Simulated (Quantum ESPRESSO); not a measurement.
# Ta (Im-3m): phonons and their coupling to the electrons, part 2 of 3

How strong is the electron-phonon coupling in Ta (Im-3m)?

Quantum ESPRESSO 7.5; DFT PBEsol, scalar-relativistic, plane waves, PseudoDojo norm-conserving pseudopotentials.

So far. Step 2 (A probe with smearing): No gap opens on this mesh, so smearing is kept; the start stands at -5.6 GPa. Step 4 (Ground state): The cell stands at -0.001 GPa, close enough for phonons. The relaxed cell has a = 3.282 Å (conventional setting).

## (7) Linear response on the mesh

Linear response treats each wavevector in the unit cell, with no supercell; the 4×4×4 mesh fixes the range of the force constants to be had. The change of the potential is kept for the electron-phonon matrix elements.

ph.in

```
phonons
&inputph
   prefix = 'x'
   outdir = './tmp'
   fildyn = 'x.dyn'
   tr2_ph = 1.0d-18
   alpha_mix(1) = 0.4
   nmix_ph = 8
   ldisp = .true.
   nq1 = 4
   nq2 = 4
   nq3 = 4
   electron_phonon = 'interpolated'
   fildvscf = 'dvscf'
   el_ph_sigma = 0.005
   el_ph_nsigma = 10
/
```

Started as:

```console
OMP_NUM_THREADS=1 mpirun -n 4 ph.x -nk 4 -in ph.in > ph.out
```

Numbers of over 12 decimals in the logs are rounded to 6 here.

The program printed:

```text
[banners, grids, parts of the stress and lines that vanish by symmetry left out]
[banner, memory and clock lines left out]
Program PHONON v.7.5

     ./tmp/x.save/

     IMPORTANT: XC functional enforced from input :
     Exchange-correlation= PBESOL
                           (   1   4  10   8   0   0   0)
     Any further DFT definition will be discarded
     Please, verify this is what you really want

     G-vector sticks info

     Reading collected, re-writing distributed wavefunctions in ./tmp/

     Dynamical matrices for ( 4, 4, 4)  uniform grid of q-points
     (   8 q-points):
       N         xq(1)         xq(2)         xq(3)
       1   0.000000000   0.000000000   0.000000000
       2   0.216506351   0.216506351   0.000000000
[...]
Number and degeneracy of irreps per q-point
       N         xq(1)         xq(2)         xq(3)   N irreps
       1   0.000000000   0.000000000   0.000000000       1
        3
       2   0.216506351   0.216506351   0.000000000       3
     No degeneracy
[...]
No degeneracy
[...]
No degeneracy
[...]
3
[...]
1   2
       7  -0.866025404  -0.216506351  -0.216506351       3
     No degeneracy
       8  -0.866025404  -0.866025404  -0.866025404       1
        3

     Saving dvscf to file. Distribute only q points, not irreducible representations.

     Calculation of q =    0.0000000   0.0000000   0.0000000

     phonons

     bravais-lattice index     =            0
     lattice parameter (alat)  =       5.3715  a.u.
     unit-cell volume          =     119.3072 (a.u.)^3
     number of atoms/cell      =            1
     number of atomic types    =            1
     kinetic-energy cut-off    =      58.0000  Ry
     charge density cut-off    =     232.0000  Ry
     convergence threshold     =      1.0E-18
     beta                      =       0.4000
     number of iterations used =            8
     Exchange-correlation= PBESOL
                           (   1   4  10   8   0   0   0)

     celldm(1)=    5.37151  celldm(2)=    0.00000  celldm(3)=    0.00000
     celldm(4)=    0.00000  celldm(5)=    0.00000  celldm(6)=    0.00000

     crystal axes: (cart. coord. in units of alat)
               a(1) = ( -0.5774  0.5774  0.5774 )
               a(2) = (  0.5774 -0.5774  0.5774 )
               a(3) = (  0.5774  0.5774 -0.5774 )

     reciprocal axes: (cart. coord. in units 2 pi/alat)
               b(1) = ( -0.0000  0.8660  0.8660 )
               b(2) = (  0.8660 -0.0000  0.8660 )
               b(3) = (  0.8660  0.8660  0.0000 )

     Atoms inside the unit cell:

     Cartesian axes

     site n.  atom      mass           positions (alat units)
        1  Ta    180.9479   tau(    1) = (    0.00000    0.00000    0.00000  )

     Computing dynamical matrix for
                    q = (   0.0000000   0.0000000   0.0000000 )

     49 Sym.Ops. (with q -> -q+G )

     G cutoff =  169.5589  (   7107 G-vectors)     FFT grid: ( 27, 27, 27)

     number of k points=   145  Marzari-Vanderbilt smearing, width (Ry)=  0.0200

     PseudoPot. # 1 for Ta read from file:
     ./pseudo/Ta.upf
     Pseudo is Norm-conserving + core correction, Zval = 13.0

     Mode symmetry, O_h (m-3m)  point group:

     Atomic displacements:
     There are    1 irreducible representations

     Representation     1      3 modes -  To be done

     Alpha used in Ewald sum =   2.3000

     Representation #   1 modes #   1   2   3

     Self-consistent Calculation
      iter #   1   av.it.:   7.1
      thresh= 1.000E-02 alpha_mix =  0.400 |ddv_scf|^2 =  3.992E-06
      iter #   2   av.it.:   9.9
      thresh= 1.998E-04 alpha_mix =  0.400 |ddv_scf|^2 =  4.941E-07
[...]
End of self-consistent calculation

     Convergence has been achieved

     Number of q in the star =    1
     List of q in the star:
[...]
Diagonalizing the dynamical matrix

     q = (    0.000000000   0.000000000   0.000000000 )

 **************************************************************************
     freq (    1) =      -0.102210 [THz] =      -3.409350 [cm-1]
     freq (    2) =      -0.102210 [THz] =      -3.409350 [cm-1]
     freq (    3) =      -0.102210 [THz] =      -3.409350 [cm-1]
 **************************************************************************

     Mode symmetry, O_h (m-3m)  point group:

     freq (   1-   3) =         -3.4  [cm-1]   --> T_1u G_15  G_4- I
     Electron-phonon interaction  ...

     [... narrower broadenings left out ...]
     Gaussian Broadening:   0.020 Ry, ngauss=   0
     DOS =  8.856654 states/spin/Ry/Unit Cell at Ef= 18.683134 eV
     lambda(    1)=  0.0000   gamma=    0.00 GHz
     lambda(    2)=  0.0000   gamma=    0.00 GHz
     lambda(    3)=  0.0000   gamma=    0.00 GHz
     [... wider broadenings left out ...]

     Number of q in the star =    1
     List of q in the star:
[...]
Calculation of q =    0.2165064   0.2165064   0.0000000
     [... set-up and bands at k+q left out ...]

     Mode symmetry, C_2v (mm2)  point group:

     Atomic displacements:
     There are    3 irreducible representations

     Representation     1      1 modes -  To be done

[...]
Message from routine init_vloc:
     Interpolation table for Vloc re-allocated

     Alpha used in Ewald sum =   2.3000

     Representation #   1 mode #   1

     Self-consistent Calculation

[...]
[... iterations left out ...]
[...]
End of self-consistent calculation

     Convergence has been achieved

     Representation #   2 mode #   2

[...]
[... iterations left out ...]
[...]
Convergence has been achieved

[...]
Convergence has been achieved

[...]
Diagonalizing the dynamical matrix

     q = (    0.216506351   0.216506351   0.000000000 )

[...]
freq (    1) =       1.787187 [THz] =      59.614129 [cm-1]
     freq (    2) =       2.271968 [THz] =      75.784705 [cm-1]
     freq (    3) =       3.384808 [THz] =     112.905049 [cm-1]
[...]
Mode symmetry, C_2v (mm2)  point group:

     freq (   1-   1) =         59.6  [cm-1]   --> B_1  D_3  S_3
     freq (   2-   2) =         75.8  [cm-1]   --> B_2  D_4  S_4
     freq (   3-   3) =        112.9  [cm-1]   --> A_1  D_1  S_1
     Electron-phonon interaction  ...

     [... narrower broadenings left out ...]
     Gaussian Broadening:   0.020 Ry, ngauss=   0
     DOS =  8.856654 states/spin/Ry/Unit Cell at Ef= 18.683134 eV
     lambda(    1)=  0.4070   gamma=   10.99 GHz
     lambda(    2)=  0.2205   gamma=    9.63 GHz
     lambda(    3)=  0.2896   gamma=   28.06 GHz
     [... wider broadenings left out ...]

[...]
[... set-up and bands at k+q left out ...]

     Mode symmetry, D_2h (mmm)  point group:

[...]
Convergence has been achieved

[...]
Convergence has been achieved

[...]
Convergence has been achieved

[...]
q = (   -0.433012702  -0.433012702   0.000000000 )

[...]
freq (    1) =       2.622681 [THz] =      87.483232 [cm-1]
     freq (    2) =       4.017402 [THz] =     134.006103 [cm-1]
     freq (    3) =       4.283122 [THz] =     142.869572 [cm-1]
[...]
Mode symmetry, D_2h (mmm)  point group:

     freq (   1-   1) =         87.5  [cm-1]   --> B_2u
     freq (   2-   2) =        134.0  [cm-1]   --> B_3u
     freq (   3-   3) =        142.9  [cm-1]   --> B_1u
[...]
lambda(    1)=  0.4172   gamma=   24.27 GHz
     lambda(    2)=  0.7043   gamma=   96.14 GHz
     lambda(    3)=  0.1565   gamma=   24.29 GHz
[...]
Mode symmetry, C_s (m)     point group:

[...]
Convergence has been achieved

[...]
Convergence has been achieved

[...]
Convergence has been achieved

[...]
q = (    0.433012702   0.216506351   0.216506351 )

[...]
freq (    1) =       2.682999 [THz] =      89.495213 [cm-1]
     freq (    2) =       2.985134 [THz] =      99.573336 [cm-1]
     freq (    3) =       4.387402 [THz] =     146.347977 [cm-1]
[...]
Mode symmetry, C_s (m)     point group:

     freq (   1-   1) =         89.5  [cm-1]   --> A'
     freq (   2-   2) =         99.6  [cm-1]   --> A''
     freq (   3-   3) =        146.3  [cm-1]   --> A'
[...]
lambda(    1)=  0.3985   gamma=   24.26 GHz
     lambda(    2)=  0.4310   gamma=   32.48 GHz
     lambda(    3)=  0.2108   gamma=   34.32 GHz
[...]
Mode symmetry, T_d (-43m)  point group:

[...]
Representation #   1 modes #   1   2   3

[...]
Convergence has been achieved

[...]
q = (    0.433012702   0.433012702   0.433012702 )

[...]
freq (    1) =       3.568135 [THz] =     119.020158 [cm-1]
     freq (    2) =       3.568135 [THz] =     119.020158 [cm-1]
     freq (    3) =       3.568135 [THz] =     119.020158 [cm-1]
[...]
Mode symmetry, T_d (-43m)  point group:

     freq (   1-   3) =        119.0  [cm-1]   --> T_2  G_15 P_4
[...]
lambda(    1)=  0.5161   gamma=   55.57 GHz
     lambda(    2)=  0.5117   gamma=   55.10 GHz
     lambda(    3)=  0.5177   gamma=   55.75 GHz
[...]
Mode symmetry, C_4v (4mm)  point group:

[...]
Convergence has been achieved

     Representation #   2 modes #   2   3

[...]
Convergence has been achieved

[...]
q = (    0.000000000   0.000000000   0.433012702 )

[...]
freq (    1) =       3.122056 [THz] =     104.140579 [cm-1]
     freq (    2) =       3.122056 [THz] =     104.140579 [cm-1]
     freq (    3) =       4.276391 [THz] =     142.645036 [cm-1]
[...]
Mode symmetry, C_4v (4mm)  point group:

     freq (   1-   2) =        104.1  [cm-1]   --> E    G_5 D_5
     freq (   3-   3) =        142.6  [cm-1]   --> A_1  G_1 D_1
[...]
lambda(    1)=  0.3711   gamma=   30.59 GHz
     lambda(    2)=  0.3710   gamma=   30.59 GHz
     lambda(    3)=  0.2601   gamma=   40.23 GHz
[...]
Calculation of q =   -0.8660254  -0.2165064  -0.2165064
     [... set-up and bands at k+q left out ...]

     Mode symmetry, C_2v (mm2)  point group:

     Atomic displacements:
     There are    3 irreducible representations

[...]
Representation     3      1 modes -  To be done

     Alpha used in Ewald sum =   2.3000

[...]
Convergence has been achieved

     Representation #   2 mode #   2

[...]
Convergence has been achieved

     Representation #   3 mode #   3

     Self-consistent Calculation

[...]
[... iterations left out ...]
[...]
End of self-consistent calculation

     Convergence has been achieved

[...]
Diagonalizing the dynamical matrix

     q = (   -0.866025404  -0.216506351  -0.216506351 )

[...]
freq (    1) =       3.192903 [THz] =     106.503779 [cm-1]
     freq (    2) =       4.167614 [THz] =     139.016629 [cm-1]
     freq (    3) =       4.654670 [THz] =     155.263072 [cm-1]
[...]
Mode symmetry, C_2v (mm2)  point group:

     freq (   1-   1) =        106.5  [cm-1]   --> A_1  D_1  S_1
     freq (   2-   2) =        139.0  [cm-1]   --> B_2  D_4  S_4
     freq (   3-   3) =        155.3  [cm-1]   --> B_1  D_3  S_3
     Electron-phonon interaction  ...

     [... narrower broadenings left out ...]
     Gaussian Broadening:   0.020 Ry, ngauss=   0
     DOS =  8.856654 states/spin/Ry/Unit Cell at Ef= 18.683134 eV
     lambda(    1)=  0.5138   gamma=   44.30 GHz
     lambda(    2)=  0.3413   gamma=   50.13 GHz
     lambda(    3)=  0.0951   gamma=   17.43 GHz
     [... wider broadenings left out ...]

[...]
Calculation of q =   -0.8660254  -0.8660254  -0.8660254
     [... set-up and bands at k+q left out ...]

     Mode symmetry, O_h (m-3m)  point group:

     Atomic displacements:
     There are    1 irreducible representations

     Representation     1      3 modes -  To be done

     Message from routine init_vloc:
     Interpolation table for Vloc re-allocated

     Alpha used in Ewald sum =   2.3000

     Representation #   1 modes #   1   2   3

     Self-consistent Calculation

      iter #   1   av.it.:   7.7
      thresh= 1.000E-02 alpha_mix =  0.400 |ddv_scf|^2 =  2.788E-05

      [... iterations left out ...]
      iter #   9   av.it.:  11.1
      thresh= 1.109E-09 alpha_mix =  0.400 |ddv_scf|^2 =  3.618E-19

     End of self-consistent calculation

     Convergence has been achieved

     Number of q in the star =    1
     List of q in the star:
          1  -0.866025404  -0.866025404  -0.866025404

     Diagonalizing the dynamical matrix

     q = (   -0.866025404  -0.866025404  -0.866025404 )

 **************************************************************************
     freq (    1) =       4.918441 [THz] =     164.061519 [cm-1]
     freq (    2) =       4.918441 [THz] =     164.061519 [cm-1]
     freq (    3) =       4.918441 [THz] =     164.061519 [cm-1]
 **************************************************************************

     Mode symmetry, O_h (m-3m)  point group:

     freq (   1-   3) =        164.1  [cm-1]   --> T_1u G_15  G_4-
     Electron-phonon interaction  ...

     [... narrower broadenings left out ...]
     Gaussian Broadening:   0.020 Ry, ngauss=   0
     DOS =  8.856654 states/spin/Ry/Unit Cell at Ef= 18.683134 eV
     lambda(    1)=  0.1077   gamma=   22.04 GHz
     lambda(    2)=  0.1094   gamma=   22.37 GHz
     lambda(    3)=  0.1115   gamma=   22.81 GHz
     [... wider broadenings left out ...]

     Number of q in the star =    1
     List of q in the star:
          1  -0.866025404  -0.866025404  -0.866025404


[key lines of the parts left out:]
the Fermi energy is    18.6666 ev
```

Elapsed: 33 min, on 4 MPI ranks of Arm Neoverse V2, shared host; 2.2 h of CPU time.

Read from the output:

```yaml
largest_acoustic_frequency_at_the_zone_centre_before_the_sum_rule: -3.41 cm⁻¹
lowest_mode_on_the_q_mesh_acoustic_ones_at_the_zone_centre_apart: 59.61 cm⁻¹
```

Frequencies (cm⁻¹) at each irreducible wavevector; negative means imaginary. Frequencies by wavevector:

```tsv
q (fractions)	star	mode 1	mode 2	mode 3
0 0 0	1	-3.41	-3.41	-3.41
0 0 0.25	12	59.61	75.78	112.9
0 0 -0.5	6	87.48	134	142.9
0 0.25 0.25	24	89.5	99.57	146.3
0.25 0.25 0.25	2	119	119	119
0.25 0.25 -0.25	6	104.1	104.1	142.7
0.25 -0.5 -0.5	12	106.5	139	155.3
-0.5 -0.5 -0.5	1	164.1	164.1	164.1
```

Couplings of single modes at a Gaussian broadening of 0.02 Ry, as ph.x prints them; it sets λ to zero for modes under 20 cm⁻¹. Mode couplings:

```tsv
q (fractions)	mode	frequency (cm⁻¹)	λ	linewidth γ (GHz)
0 0 0.25	1	59.61	0.407	10.99
0 0 0.25	2	75.78	0.2205	9.63
0 0 0.25	3	112.9	0.2896	28.06
0 0 -0.5	1	87.48	0.4172	24.27
0 0 -0.5	2	134	0.7043	96.14
0 0 -0.5	3	142.9	0.1565	24.29
0 0.25 0.25	1	89.5	0.3985	24.26
0 0.25 0.25	2	99.57	0.431	32.48
0 0.25 0.25	3	146.3	0.2108	34.32
0.25 0.25 0.25	1	119	0.5161	55.57
0.25 0.25 0.25	2	119	0.5117	55.1
0.25 0.25 0.25	3	119	0.5177	55.75
0.25 0.25 -0.25	1	104.1	0.3711	30.59
0.25 0.25 -0.25	2	104.1	0.371	30.59
0.25 0.25 -0.25	3	142.7	0.2601	40.23
0.25 -0.5 -0.5	1	106.5	0.5138	44.3
0.25 -0.5 -0.5	2	139	0.3413	50.13
0.25 -0.5 -0.5	3	155.3	0.0951	17.43
-0.5 -0.5 -0.5	1	164.1	0.1077	22.04
-0.5 -0.5 -0.5	2	164.1	0.1094	22.37
-0.5 -0.5 -0.5	3	164.1	0.1115	22.81
```

The acoustic modes at Γ come out as far as 3.4 cm⁻¹ from zero, where they should vanish, a small numerical error.

## (8) Fourier transform to real space

The dynamical matrices of the mesh are Fourier-transformed to force constants in real space.

q2r.in

```
&input
   fildyn = 'x.dyn'
   zasr = 'crystal'
   flfrc = 'x.fc'
   la2F = .true.
/
```

Started as:

```console
q2r.x < q2r.in > q2r.out
```

The program printed:

```text
[banners, grids, parts of the stress and lines that vanish by symmetry left out]
[banner, memory and clock lines left out]
Program Q2R v.7.5

  reading grid info from file x.dyn0

  reading force constants from file x.dyn1
  Dielectric Tensor not found
  nqs=            1
 q=   0.00000000  0.00000000  0.00000000
  reading force constants from file x.dyn2
  nqs=           12
 q=   0.21650635  0.21650635 -0.00000000
[...]
reading force constants from file x.dyn7
  nqs=           12
[...]
q=  -0.21650635  0.21650635  0.86602540
  reading force constants from file x.dyn8
  nqs=            1
 q=  -0.86602540 -0.86602540 -0.86602540

      q-space grid ok, #points =   64

      fft-check success (sum of imaginary terms < 10^-12)

   Preparing gamma for a2F

 Broadening =      0.005
      q-space grid ok, #points =   64

      fft-check success (sum of imaginary terms < 10^-12)

 Broadening =      0.010
[...]
Broadening =      0.045
      q-space grid ok, #points =   64

      fft-check success (sum of imaginary terms < 10^-12)

 Broadening =      0.050
      q-space grid ok, #points =   64

      fft-check success (sum of imaginary terms < 10^-12)
```

The job ended after 0.48 s (1 thread).

## (9) Dispersion

From the force constants any wavevector is cheap; points of the mesh come back as solved, but for the sum rule and, in polar crystals, the LO-TO term at Γ; the rest is interpolation.

matdyn.in

```
&input
   asr = 'crystal'
   flfrc = 'x.fc'
   flfrq = 'x.freq'
   flvec = 'x.modes'
   q_in_band_form = .true.
   q_in_cryst_coord = .true.
/
8
  0.0000000   0.0000000   0.0000000  12  ! GAMMA
  0.5000000  -0.5000000   0.5000000  12  ! H
 -0.0000000  -0.0000000   0.5000000  12  ! N
  0.0000000   0.0000000   0.0000000  12  ! GAMMA
  0.2500000   0.2500000   0.2500000  12  ! P
  0.5000000  -0.5000000   0.5000000   1  ! H
  0.2500000   0.2500000   0.2500000  12  ! P
 -0.0000000  -0.0000000   0.5000000   1  ! N
```

Started as:

```console
matdyn.x -in matdyn.in > matdyn.out
```

The program printed:

```text
[banner, memory and clock lines left out]
Program MATDYN v.7.5

 mass for atomic type   1 not given; uses mass from file x.fc
 Norm of the difference between old and new effective charges:    0.000000

 Norm of the difference between old and new force-constants:   3.44656e-05

     Message from routine matdyn:
     Z* not found in file x.fc, TO-LO splitting at q=0 will be absent!
     Message from routine matdyn:
     Z* not found in file x.fc, TO-LO splitting at q=0 will be absent!

Note: The following floating-point exceptions are signalling: IEEE_UNDERFLOW_FLAG
```

It took 0.47 s on 1 thread.

This step gave:

```
lowest frequency on the path      : 0 cm⁻¹
mean frequency                    : 111.1 cm⁻¹
Debye temperature (second moment) : 214 K
logarithmic mean frequency        : 105.3 cm⁻¹
```

Matdyn.x, sum rule crystal. The phonon branches at the labelled points (cm⁻¹):

```tsv
point	branch 1	branch 2	branch 3
Γ	0	0	0
H	164	164	164
N	88	134	143
Γ	0	0	0
P	119	119	119
H	164	164	164
jump to P	119	119	119
N	88	134	143
```

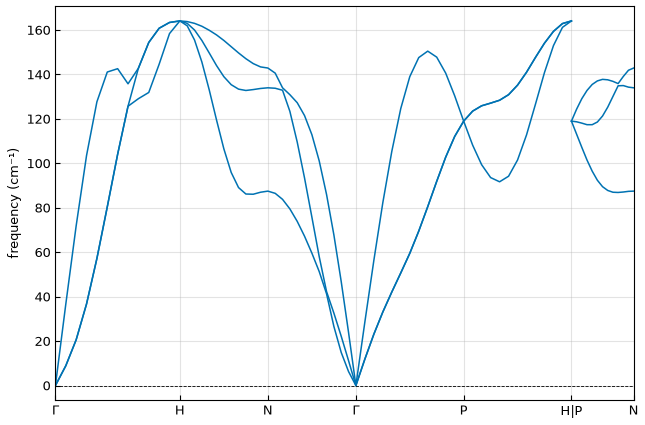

Phonon branches along the path.

Lowest modes at the softest wavevector of the mesh; phase exp(i q.(R + tau)). Modes at q = (0.250, -0.250, 0.000):

```tsv
mode	frequency (cm⁻¹)
1	59.6
2	75.8
3	112.9
```

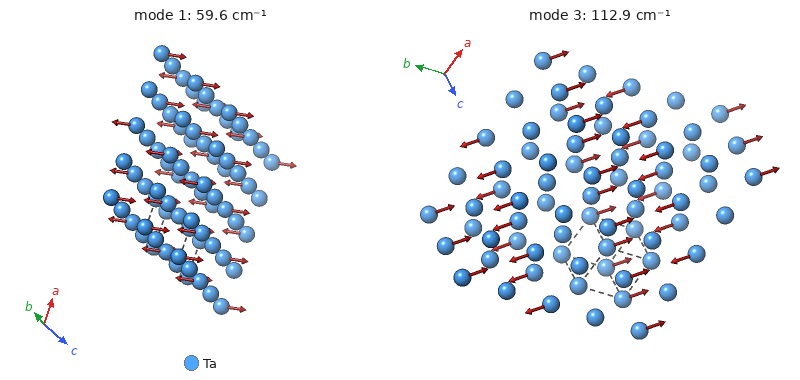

Displacement patterns of modes 1 and 3 at q = (0.250, -0.250, 0.000); arrows are exaggerated. 4×4×2 cells are drawn. The axes are those of the cell as run, not the conventional ones. Some periodic images of atoms are drawn too.

Force constants by pair (phonopy on the run's constants); pairs near half the supercell's span include their periodic images. Pair force constants, by row:

```tsv
atom	neighbour	distance (Å)	third of the trace (eV/Å²)	along the pair's line (eV/Å²)
Ta1	itself	0	8.873	–
Ta1	Ta	2.842	-0.9605	-2.32
Ta1	Ta	3.282	-0.0682	-0.095
Ta1	Ta	4.642	-0.036	-0.4891
Ta1	Ta	5.443	-0.053	-0.3366
Ta1	Ta	5.685	0.0681	0.3993
Ta1	Ta	6.564	0.2499	0.9042
Ta1	Ta	7.339	-0.0165	-8.00e-4
```

Harmonic mean-square displacement, third of the trace. Mean-square displacements:

```tsv
T (K)	Ta1 U_eq (Å²)
0	9.60e-4
100	0.00209
300	0.00571
600	0.0113
```

Mode patterns, pair constants, displacements and means over the zone were worked out by phonopy from the force constants of q2r.x.

All branches are real along the path.

(Continued in part 3 of 3.)

[Host names and launcher messages were left out of these logs when they were recorded.]

[Logs are printed without paths, hosts, clocks, repeated set-up lines and the standing remarks that a program may print on its own settings, such as how far it seeks lower states.]

[Hosts, paths, dates, database ids (printed as entryN), source tags and the programs' standing remarks are cut or masked in the printed files.]
